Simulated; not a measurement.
```xyz
11
charge 0, multiplicity 1
Si   -0.2920    1.2921   -0.4618
Cl   -0.8184   -0.6632   -1.6931
H     0.6530    1.6429   -1.5394
H    -1.7332    1.6055   -0.4740
Cl    0.2909    2.9257    0.8910
H     0.4610   -0.9654    0.6637
O     0.2743    0.2016    0.7676
H     0.1113   -1.9021   -0.6280
O     0.5292   -2.1646    0.2687
H     0.6807    0.7094    1.4922
H    -0.1569   -2.6818    0.7129
```

Geometry: start.

Describe the molecule in this file.

Formula Cl2H6O2Si. Coordination, clear cases only: 1 Si trigonal bipyramidal; 1 O trigonal pyramidal.

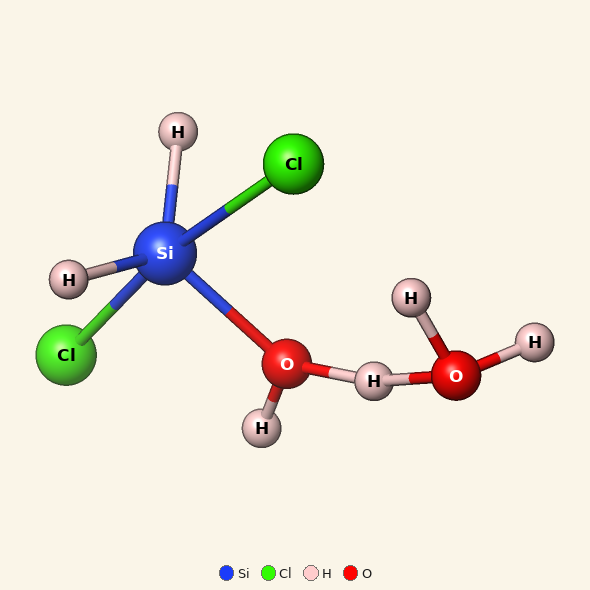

The picture comes from a calculation with the program.

Cost: the PBE0-D4/def2-SVP run behind this (11 atoms in its input) took 1.8 min of wall time on 8 threads of Intel Xeon at 2.5 GHz. The host was shared, so the time is rough. The program was a development build.
